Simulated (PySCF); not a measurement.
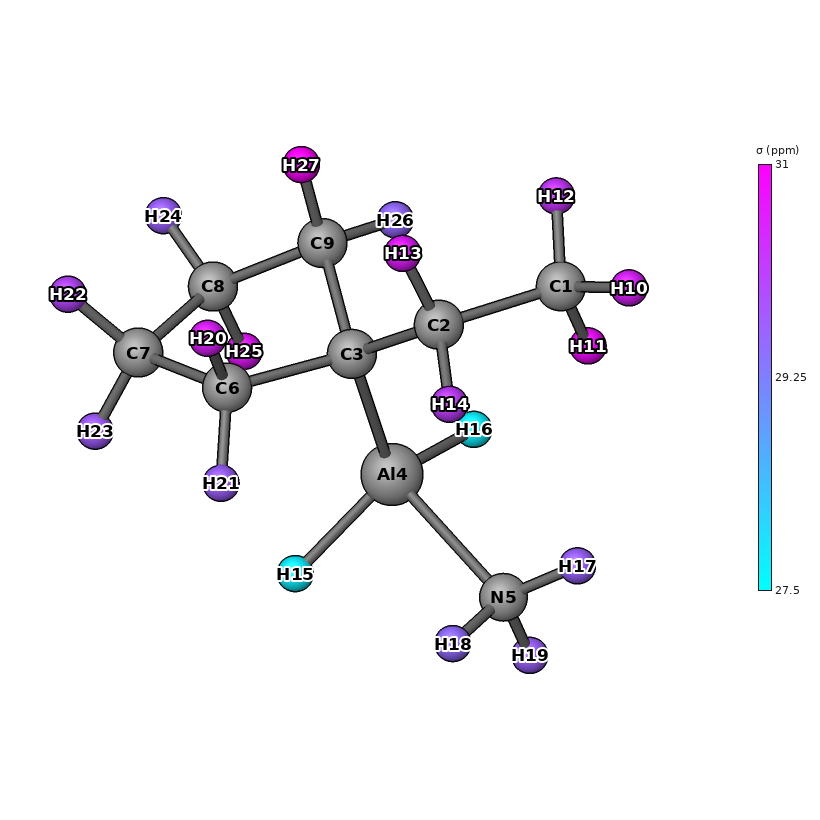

Atoms are coloured by their isotropic NMR shieldings (H only, the others grey). Computed geometry: GFN2-xTB optimisation. No frequency run is at hand to confirm it as a minimum. Level of theory: GIAO PBE0/pcSseg-1 NMR shielding, non-relativistic, gas phase (PySCF 2.14.0).

List the isotropic NMR shieldings of the H atoms.

| atom | σ (ppm) |
| --- | --- |
| H10 | 30.51 |
| H11 | 30.82 |
| H12 | 30.24 |
| H13 | 30.62 |
| H14 | 30.15 |
| H15 | 27.73 |
| H16 | 27.70 |
| H17 | 29.64 |
| H18 | 29.51 |
| H19 | 29.66 |
| H20 | 30.56 |
| H21 | 29.67 |
| H22 | 30.02 |
| H23 | 29.72 |
| H24 | 29.66 |
| H25 | 30.66 |
| H26 | 29.54 |
| H27 | 30.99 |

The geometry is semi-empirical. Around Al such bond lengths and angles can be off by a tenth of an ångström or more and by several degrees, and values that hang on the shape move with them.

Timing: the PBE0/pcSseg-1 NMR shielding run behind this (27 atoms in its input) took 61 s (wall time) on one thread of Arm Neoverse V2, with a peak memory of 1.2 GiB. The host was shared with other jobs.
